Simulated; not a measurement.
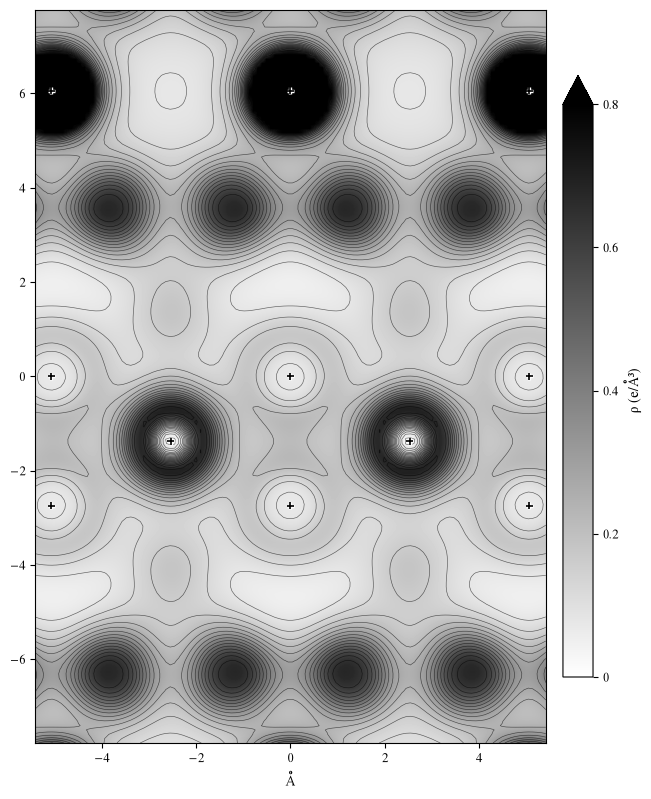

The valence pseudo-density on a plane through atoms (crosses mark nuclei in the plane).

Computed with DFT, PBEsol, plane waves, PAW.

Candidates:
A. NbZn₂P₃, a = 4.76 Å, b = 8.17 Å, c = 4.68 Å, α = 90.00°, β = 90.00°, γ = 90.00°. Space group Cmmm; a cell that goes back to a database of computed crystals (as listed there, or changed since), not necessarily the ambient phase; started from the LaAl2Cu3-65 prototype, which need not be the ambient phase.
B. Al₂SbP₃, a = 5.07 Å, b = 5.07 Å, c = 14.86 Å, α = 90.00°, β = 90.00°, γ = 120.00°. Space group R-3m; a cell that goes back to a database of computed crystals (as listed there, or changed since), not necessarily the ambient phase; started from the Li2GaCu3-166 prototype, which need not be the ambient phase.
C. Lu₂GaN₃, a = 3.45 Å, b = 10.46 Å, c = 4.85 Å, α = 90.00°, β = 90.00°, γ = 90.00°. Space group Imm2; a cell that goes back to a database of computed crystals (as listed there, or changed since), not necessarily the ambient phase; started from the Cu2GeS3-44 prototype, which need not be the ambient phase; changed on purpose from its base cell (shaken).

Q: Which candidate gave the map?

A: Candidate B: Al₂SbP₃ on the (010) plane of the conventional cell, which holds Al, Sb and P. Al–Al (2.75 Å): ρ at the midpoint is about 0.21 e/Å³. Al–P (2.88 Å): ρ at the midpoint is about 0.21 e/Å³.

Timing: 3 timed runs behind this (PBEsol relaxation; inputs of 6 atoms) needed 31 s to 7.4 min of wall time each, on 2 threads of Arm Neoverse V1 or Arm Neoverse V2. Launch command: `dft run input.yaml --threads 2 --pin off --max-ram 2211MiB --backend cpu --events-out ev --progress --plain --runs-dir out`. The hosts were shared, so the times are rough. The program was a development build.
